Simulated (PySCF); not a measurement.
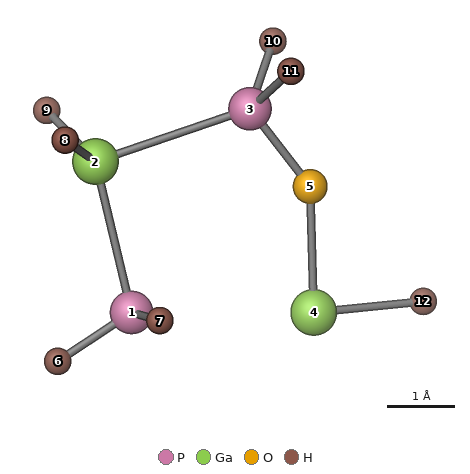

Fig. 1: The starting structure (ball-and-stick view, seen at a tilt; atoms are numbered from 1 in the order of the input). Sticks mark near contacts.

**Geometry relaxation, with input and output: Ga$_{2}$P$_{2}$H$_{7}$O (part 1 of 2)**

- system: Ga$_{2}$P$_{2}$H$_{7}$O, multiplicity 2
- method: PBE0-D3(BJ)/def2-SVP geometry optimisation, gas phase (PySCF 2.14.0)

### Log
```
step   0  E = -4610.22032103  max force = 0.043947
step   1  E = -4610.23475062  max force = 0.016389
step   2  E = -4610.24113670  max force = 0.024930
step   3  E = -4610.25183094  max force = 0.015308
step   4  E = -4610.25237346  max force = 0.022898
step   5  E = -4610.25970007  max force = 0.010316
step   6  E = -4610.26205795  max force = 0.005779
step   7  E = -4610.26294131  max force = 0.004856
step   8  E = -4610.26426643  max force = 0.003492
step   9  E = -4610.26476407  max force = 0.001531
step  10  E = -4610.26505376  max force = 0.002160
step  11  E = -4610.26514534  max force = 0.001035
step  12  E = -4610.26520892  max force = 0.000571
step  13  E = -4610.26525558  max force = 0.000919
step  14  E = -4610.26531468  max force = 0.000899
step  15  E = -4610.26537475  max force = 0.001133
step  16  E = -4610.26542999  max force = 0.001164
step  17  E = -4610.26548239  max force = 0.000889
step  18  E = -4610.26551585  max force = 0.001463
step  19  E = -4610.26554493  max force = 0.000499
step  20  E = -4610.26557040  max force = 0.000642
step  21  E = -4610.26558210  max force = 0.001115
step  22  E = -4610.26560078  max force = 0.000675
step  23  E = -4610.26561392  max force = 0.000778
step  24  E = -4610.26560429  max force = 0.000781
step  25  E = -4610.26561641  max force = 0.000819
step  26  E = -4610.26562789  max force = 0.001016
step  27  E = -4610.26564841  max force = 0.000591
step  28  E = -4610.26566022  max force = 0.000426
optimisation converged
```

### Trajectory as extended XYZ (Å, eV, eV/Å), 29 frames, from step=0 to step=28
```
12
Properties=species:S:1:pos:R:3:forces:R:3 step=0 energy=-125450.48479
P    -0.0599   -1.9461    0.3980   -0.7790   1.9349  -0.2297
Ga    1.6261   -0.2683    0.5480    0.6143   0.4202   0.2278
P     0.1605    1.5755   -0.2177    1.0703  -0.2631   0.6766
Ga   -2.4105   -0.5473   -0.2528   -0.6175   1.2490  -0.3036
O    -1.2701    1.0369   -0.3883   -2.2599  -1.3821  -0.1449
H     0.5263   -3.1525    0.5927    0.8137  -1.5460   0.5066
H     0.1040   -1.9836   -0.9981   -0.0992  -0.1517  -0.4666
H     2.7496   -0.3646   -0.5566   -0.1069  -0.0873  -0.0647
H     2.0852    0.1659    1.9984   -0.1660  -0.0949  -0.0257
H     0.0131    2.7267    0.5776    0.2602   0.3117   0.4273
H     0.4144    2.2529   -1.4004    0.5535   0.3477  -0.8086
H    -3.9003    0.4768   -0.2837    0.7165  -0.7384   0.2055
12
Properties=species:S:1:pos:R:3:forces:R:3 step=1 energy=-125450.87744
P    -0.0831   -1.8623    0.3599   -0.3126   0.6782  -0.3311
Ga    1.6573   -0.2490    0.5517    0.4125   0.3002   0.1514
P     0.1727    1.5609   -0.2353   -0.2974  -0.3687   0.1464
Ga   -2.4401   -0.5217   -0.3925   -0.4950   0.8428  -0.0340
O    -1.3022    1.0301   -0.4324   -0.3471  -0.3072  -0.0105
H     0.4967   -3.1155    0.6141    0.1550  -0.4228   0.2996
H     0.0732   -1.9608   -1.0479   -0.0131  -0.1198  -0.1178
H     2.8069   -0.3774   -0.5180   -0.1091  -0.0468  -0.0845
H     2.0686    0.1825    2.0125   -0.1551  -0.0620   0.0018
H     0.0551    2.6962    0.6104    0.1191   0.0613   0.1203
H     0.4705    2.2590   -1.4281    0.2596   0.0623  -0.2001
H    -3.9373    0.3306   -0.0775    0.7832  -0.6175   0.0587
12
Properties=species:S:1:pos:R:3:forces:R:3 step=2 energy=-125451.05122
P    -0.1898   -1.7357    0.3049    0.3957   0.0143  -0.3212
Ga    1.6381   -0.2278    0.5588    0.4513   0.4761   0.1527
P     0.1960    1.5820   -0.2619   -0.3657  -0.3038   0.0848
Ga   -2.2921   -0.5916   -0.4319   -1.2820   0.6873  -0.1705
O    -1.2692    1.0226   -0.4611    0.1159   0.1959  -0.0485
H     0.2993   -3.0312    0.6119   -0.1553  -0.1775   0.2610
H    -0.0026   -1.8768   -1.0995    0.1392  -0.1442   0.0431
H     2.8121   -0.4110   -0.4747   -0.1412  -0.1006  -0.0654
H     2.0034    0.1977    2.0310   -0.1431  -0.1039   0.0201
H     0.0846    2.7139    0.5950    0.0663   0.0019   0.0338
H     0.5308    2.2801   -1.4542    0.1281  -0.0210  -0.0631
H    -3.7721    0.0501    0.0987    0.7907  -0.5246   0.0731
12
Properties=species:S:1:pos:R:3:forces:R:3 step=3 energy=-125451.34222
P    -0.2463   -1.6488    0.2183    0.4225  -0.7872  -0.4047
Ga    1.6135   -0.1972    0.5583    0.2439   0.3240   0.0670
P     0.1867    1.5945   -0.3094   -0.2959  -0.0299   0.0328
Ga   -2.3107   -0.5068   -0.6077   -0.1616  -0.1077   0.1008
O    -1.3023    1.0904   -0.5123    0.5538   0.6782  -0.1817
H     0.1196   -2.9788    0.6576   -0.3592   0.4644  -0.0130
H     0.0199   -1.8985   -1.1650    0.2387  -0.1197   0.1728
H     2.8270   -0.4553   -0.4063   -0.1290  -0.0417  -0.0659
H     1.8738    0.2484    2.0409   -0.1012  -0.0942   0.0655
H     0.1260    2.6996    0.5975   -0.0054  -0.0747  -0.1529
H     0.5983    2.3109   -1.4855   -0.1217  -0.1539   0.1741
H    -3.4670   -0.2862    0.4305   -0.2849  -0.0577   0.2051
12
Properties=species:S:1:pos:R:3:forces:R:3 step=4 energy=-125451.35698
P    -0.1566   -1.7045   -0.0126    0.0431  -0.6381   0.1065
Ga    1.5776   -0.1697    0.5909    0.0139   0.0364   0.0562
P     0.1609    1.5752   -0.3844   -0.1583   0.1825   0.3781
Ga   -2.4281   -0.4040   -0.3949    0.9312  -0.6635  -1.1775
O    -1.3566    1.1464   -0.5230    0.5291   0.5330  -0.2356
H     0.0488   -3.0104    0.5861   -0.1642   0.6124  -0.0811
H     0.4139   -2.0577   -1.2785   -0.3977   0.0887   0.0994
H     2.8712   -0.4544   -0.2462   -0.0259   0.0869  -0.0887
H     1.6351    0.3023    2.0842   -0.0761  -0.0973   0.0716
H     0.1264    2.7023    0.4949    0.1574  -0.0208  -0.1921
H     0.6403    2.2365   -1.5697   -0.3555  -0.1704   0.1220
H    -3.4944   -0.1896    0.6702   -0.4971   0.0502   0.9413
12
Properties=species:S:1:pos:R:3:forces:R:3 step=5 energy=-125451.55635
P    -0.2234   -1.6697   -0.0111    0.5305  -0.5029  -0.0986
Ga    1.5503   -0.1638    0.5846    0.0519   0.1712   0.0677
P     0.1787    1.6203   -0.3857   -0.0179   0.0075   0.3737
Ga   -2.3052   -0.4520   -0.4605   -0.1403  -0.2059  -0.3321
O    -1.3244    1.1774   -0.5412    0.1664   0.3745  -0.2155
H    -0.0730   -2.9575    0.5956   -0.1682   0.2890   0.0789
H     0.3187   -2.0523   -1.2727   -0.2215   0.0286   0.0188
H     2.8391   -0.4665   -0.2527   -0.0328   0.0352  -0.0694
H     1.6029    0.2906    2.0854   -0.0670  -0.1215   0.0438
H     0.1533    2.7411    0.4932    0.1114   0.0407  -0.0780
H     0.6326    2.2912   -1.5631   -0.1640  -0.1023  -0.0212
H    -3.3112   -0.3865    0.7453   -0.0485  -0.0142   0.2319
12
Properties=species:S:1:pos:R:3:forces:R:3 step=6 energy=-125451.62051
P    -0.1918   -1.7101   -0.0273    0.0478   0.2356  -0.2971
Ga    1.5428   -0.1505    0.5787   -0.0298   0.0384  -0.0105
P     0.1715    1.6542   -0.3629    0.1105  -0.0933   0.1293
Ga   -2.3032   -0.4128   -0.5267    0.0285  -0.2243   0.2722
O    -1.3340    1.2467   -0.5533   -0.1314   0.0385  -0.0164
H    -0.0941   -2.9482    0.6526   -0.1007   0.0081   0.1307
H     0.2782   -2.1436   -1.2942    0.0014  -0.0652   0.0225
H     2.8249   -0.4306   -0.2757    0.0017   0.0803  -0.0395
H     1.5701    0.2545    2.0946   -0.0423  -0.1182   0.0191
H     0.1995    2.7840    0.5005   -0.0073   0.0584  -0.0006
H     0.6068    2.3028   -1.5526    0.0358  -0.0258  -0.0530
H    -3.2322   -0.4740    0.7833    0.0859   0.0674  -0.1566
12
Properties=species:S:1:pos:R:3:forces:R:3 step=7 energy=-125451.64455
P    -0.1748   -1.6620   -0.1686    0.2497   0.0955   0.0006
Ga    1.5182   -0.1197    0.5913   -0.0702  -0.0105  -0.0321
P     0.1617    1.6704   -0.3730    0.0553  -0.0186  -0.0167
Ga   -2.2489   -0.4496   -0.4623   -0.1553   0.1425   0.0210
O    -1.3418    1.2678   -0.5734   -0.1989  -0.0918   0.0971
H    -0.3349   -2.8192    0.6142    0.0493  -0.1848   0.1635
H     0.3518   -2.2299   -1.3506   -0.0281  -0.0781  -0.0774
H     2.8367   -0.3838   -0.2089    0.0135   0.0951  -0.0109
H     1.4165    0.2130    2.1202   -0.0014  -0.1227   0.0030
H     0.2124    2.8301    0.4483   -0.0428   0.0521   0.0280
H     0.5982    2.2698   -1.5849    0.1245   0.0107  -0.0737
H    -2.9566   -0.6145    0.9646    0.0044   0.1105  -0.1024
12
Properties=species:S:1:pos:R:3:forces:R:3 step=8 energy=-125451.68061
P    -0.1483   -1.6960   -0.1353   -0.0470   0.1796   0.0140
Ga    1.5289   -0.1242    0.5802   -0.0202  -0.0151  -0.0538
P     0.1555    1.6638   -0.3633   -0.0089   0.0031  -0.0183
Ga   -2.2668   -0.4490   -0.4715    0.0273   0.0054   0.0186
O    -1.3456    1.2525   -0.5809   -0.0593  -0.0354   0.0667
H    -0.2234   -2.8578    0.6652    0.0257  -0.0628   0.0657
H     0.3291   -2.2539   -1.3454   -0.0264  -0.0636  -0.0113
H     2.8426   -0.3306   -0.2466    0.0054   0.0753  -0.0048
H     1.4543    0.1643    2.1187   -0.0089  -0.0881   0.0097
H     0.1838    2.8248    0.4614   -0.0305   0.0108  -0.0021
H     0.6082    2.2692   -1.5699    0.0819  -0.0154  -0.0172
H    -3.0798   -0.4906    0.9045    0.0610   0.0062  -0.0672
12
Properties=species:S:1:pos:R:3:forces:R:3 step=9 energy=-125451.69415
P    -0.1452   -1.7021   -0.1085   -0.0554   0.0609  -0.0742
Ga    1.5367   -0.1222    0.5557    0.0132   0.0024  -0.0443
P     0.1486    1.6729   -0.3463   -0.0133   0.0037  -0.0134
Ga   -2.2513   -0.4553   -0.4953    0.0710   0.0095  -0.0446
O    -1.3501    1.2563   -0.5753    0.0248   0.0051   0.0317
H    -0.1832   -2.8460    0.7283   -0.0082   0.0254   0.0034
H     0.2671   -2.2962   -1.3269    0.0327  -0.0521   0.0445
H     2.8392   -0.2690   -0.3010    0.0005   0.0415  -0.0017
H     1.4867    0.0929    2.1063    0.0001  -0.0402   0.0192
H     0.1656    2.8320    0.4834   -0.0289  -0.0149  -0.0213
H     0.6211    2.2813   -1.5468    0.0309  -0.0261   0.0219
H    -3.0966   -0.4721    0.8433   -0.0672  -0.0151   0.0787
12
Properties=species:S:1:pos:R:3:forces:R:3 step=10 energy=-125451.70203
P    -0.1309   -1.7051   -0.1308   -0.1111   0.0218  -0.0176
Ga    1.5364   -0.1149    0.5359    0.0269  -0.0226  -0.0105
P     0.1424    1.6813   -0.3379   -0.0197   0.0163   0.0175
Ga   -2.2417   -0.4531   -0.5001    0.0216   0.0059  -0.0057
O    -1.3551    1.2673   -0.5776    0.0505  -0.0074  -0.0019
H    -0.2012   -2.8016    0.7676    0.0158   0.0435  -0.0290
H     0.2676   -2.3735   -1.3148    0.0189  -0.0179   0.0347
H     2.8421   -0.1976   -0.3239    0.0021   0.0146   0.0012
H     1.4723    0.0175    2.0953    0.0167   0.0021   0.0140
H     0.1464    2.8443    0.4861   -0.0011  -0.0137  -0.0210
H     0.6444    2.2785   -1.5326   -0.0217  -0.0153   0.0181
H    -3.0842   -0.4706    0.8497    0.0011  -0.0273   0.0003
12
Properties=species:S:1:pos:R:3:forces:R:3 step=11 energy=-125451.70452
P    -0.1379   -1.6947   -0.1328   -0.0532  -0.0141  -0.0303
Ga    1.5445   -0.1161    0.5260    0.0106  -0.0160   0.0154
P     0.1445    1.6831   -0.3269   -0.0169   0.0147   0.0015
Ga   -2.2406   -0.4496   -0.5152    0.0028   0.0226   0.0082
O    -1.3531    1.2715   -0.5671    0.0187  -0.0143   0.0084
H    -0.2139   -2.7732    0.7846    0.0078   0.0161  -0.0064
H     0.2581   -2.3917   -1.3006    0.0228  -0.0110   0.0186
H     2.8447   -0.1839   -0.3432   -0.0033   0.0015  -0.0017
H     1.4914   -0.0030    2.0884    0.0200   0.0074   0.0003
H     0.1492    2.8449    0.4967   -0.0002   0.0029  -0.0044
H     0.6450    2.2798   -1.5214   -0.0106  -0.0001   0.0035
H    -3.0933   -0.4946    0.8284    0.0015  -0.0097  -0.0132
12
Properties=species:S:1:pos:R:3:forces:R:3 step=12 energy=-125451.70625
P    -0.1473   -1.6924   -0.1356    0.0285  -0.0049  -0.0277
Ga    1.5497   -0.1193    0.5131   -0.0196  -0.0155   0.0293
P     0.1451    1.6904   -0.3129    0.0251   0.0021  -0.0060
Ga   -2.2380   -0.4389   -0.5335   -0.0120  -0.0008  -0.0188
O    -1.3530    1.2817   -0.5498   -0.0272  -0.0184   0.0228
H    -0.2244   -2.7501    0.8041   -0.0068  -0.0001   0.0175
H     0.2618   -2.4195   -1.2800    0.0069   0.0040  -0.0020
H     2.8411   -0.1784   -0.3692   -0.0039  -0.0063  -0.0106
H     1.5177   -0.0188    2.0774    0.0174   0.0097  -0.0051
H     0.1537    2.8485    0.5148   -0.0018   0.0089   0.0058
H     0.6391    2.2914   -1.5072   -0.0001   0.0108  -0.0046
H    -3.1071   -0.5222    0.7959   -0.0064   0.0104  -0.0007
12
Properties=species:S:1:pos:R:3:forces:R:3 step=13 energy=-125451.70752
P    -0.1519   -1.6884   -0.1321    0.0472  -0.0119  -0.0209
Ga    1.5596   -0.1242    0.5018   -0.0295  -0.0006   0.0299
P     0.1465    1.6928   -0.2967    0.0153   0.0004  -0.0240
Ga   -2.2403   -0.4337   -0.5560    0.0037  -0.0096  -0.0099
O    -1.3524    1.2833   -0.5292   -0.0290  -0.0004   0.0361
H    -0.2257   -2.7305    0.8249   -0.0160  -0.0096   0.0186
H     0.2636   -2.4345   -1.2617   -0.0005   0.0040  -0.0078
H     2.8381   -0.1785   -0.3997   -0.0089  -0.0108  -0.0139
H     1.5568   -0.0279    2.0669    0.0118   0.0075  -0.0060
H     0.1571    2.8456    0.5384   -0.0066   0.0044   0.0086
H     0.6298    2.3042   -1.4901    0.0088   0.0120  -0.0030
H    -3.1426   -0.5358    0.7505    0.0037   0.0146  -0.0077
12
Properties=species:S:1:pos:R:3:forces:R:3 step=14 energy=-125451.70913
P    -0.1538   -1.6900   -0.1293    0.0462   0.0059  -0.0016
Ga    1.5695   -0.1295    0.4843   -0.0292   0.0119   0.0211
P     0.1456    1.7004   -0.2719    0.0122  -0.0089  -0.0332
Ga   -2.2366   -0.4255   -0.5896    0.0308  -0.0339  -0.0173
O    -1.3547    1.2892   -0.4941   -0.0292   0.0200   0.0433
H    -0.2315   -2.7070    0.8550   -0.0206  -0.0098   0.0078
H     0.2727   -2.4644   -1.2354   -0.0111   0.0052  -0.0117
H     2.8260   -0.1798   -0.4482   -0.0100  -0.0108  -0.0163
H     1.6120   -0.0387    2.0489    0.0025   0.0042  -0.0042
H     0.1590    2.8428    0.5778   -0.0072  -0.0054   0.0089
H     0.6129    2.3309   -1.4621    0.0135   0.0075   0.0019
H    -3.1826   -0.5559    0.6817    0.0019   0.0142   0.0014
12
Properties=species:S:1:pos:R:3:forces:R:3 step=15 energy=-125451.71077
P    -0.1505   -1.6930   -0.1254    0.0082   0.0254   0.0204
Ga    1.5809   -0.1338    0.4641   -0.0104   0.0247   0.0015
P     0.1428    1.7085   -0.2401   -0.0007  -0.0184  -0.0366
Ga   -2.2266   -0.4195   -0.6296    0.0583  -0.0459  -0.0156
O    -1.3592    1.2935   -0.4466   -0.0202   0.0390   0.0430
H    -0.2410   -2.6835    0.8858   -0.0153  -0.0081  -0.0102
H     0.2830   -2.4956   -1.2082   -0.0142   0.0023  -0.0098
H     2.8064   -0.1821   -0.5098   -0.0085  -0.0057  -0.0130
H     1.6800   -0.0467    2.0258   -0.0073  -0.0021   0.0001
H     0.1598    2.8356    0.6301   -0.0054  -0.0145   0.0074
H     0.5899    2.3653   -1.4244    0.0138  -0.0014   0.0072
H    -3.2270   -0.5763    0.5953    0.0019   0.0047   0.0056
12
Properties=species:S:1:pos:R:3:forces:R:3 step=16 energy=-125451.71227
P    -0.1438   -1.6956   -0.1228   -0.0336   0.0313   0.0341
Ga    1.5895   -0.1341    0.4477    0.0148   0.0291  -0.0184
P     0.1379    1.7153   -0.2111   -0.0075  -0.0233  -0.0275
Ga   -2.2107   -0.4179   -0.6607    0.0599  -0.0377  -0.0131
O    -1.3655    1.2964   -0.4013   -0.0082   0.0412   0.0303
H    -0.2522   -2.6695    0.9037   -0.0029  -0.0030  -0.0235
H     0.2897   -2.5161   -1.1918   -0.0095   0.0005  -0.0035
H     2.7846   -0.1822   -0.5641   -0.0035   0.0022  -0.0050
H     1.7366   -0.0500    2.0051   -0.0129  -0.0078   0.0048
H     0.1596    2.8267    0.6787   -0.0020  -0.0167   0.0045
H     0.5684    2.3955   -1.3889    0.0069  -0.0089   0.0103
H    -3.2555   -0.5960    0.5226   -0.0015  -0.0069   0.0070
```

The PBE0-D3(BJ)/def2-SVP geometry optimisation behind this (12 atoms in its input) took 9.7 min (wall time) on one thread of Arm Neoverse V2, with a peak memory of 0.8 GiB. The host was shared with other jobs.
